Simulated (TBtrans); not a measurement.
# Conductance against thickness: layers of Rh in Cr(100), on the host's sites

Runs of layers of Rh in Cr(100), on the host's sites, by LDA in SIESTA and TBtrans, SZP basis; each point is a run of its own. The atoms stand where they were built, without relaxation.

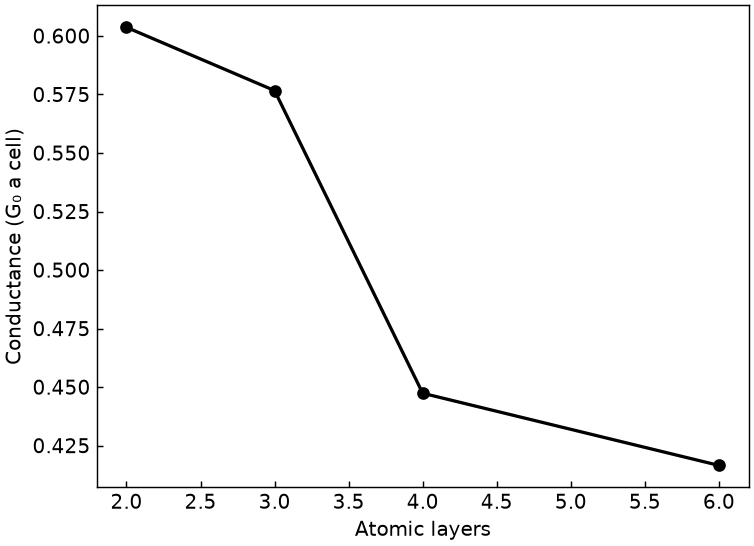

With two layers the conductance is 0.604 G₀ a cell, with six it is 0.417. In the plane the film is squeezed or stretched to the host's lattice.

| Atomic layers | Conductance (G₀ a cell) |
| --- | --- |
| 2 | 0.604 |
| 3 | 0.577 |
| 4 | 0.447 |
| 6 | 0.417 |

Unless a measurement is named, the values are calculated.

Wall times in the study that this comes from, which may hold more runs than are used here (TBtrans, transmission, LDA, spin-polarised, k-mesh 10×10×2, basis SZP, transverse mesh 18×18), all on 8 MPI ranks of Arm Neoverse V2, shared host:

| formula | atoms | wall time |
| --- | --- | --- |
| Cr8Rh | 18 | 97 s |
| Cr17Rh3 | 20 | 99 s |
| Cr4Rh | 20 | 98 s |
| Cr8Rh3 | 22 | 1.7 min |

Each time is that of one step. Some steps read the files of earlier runs, which need not all be listed here.
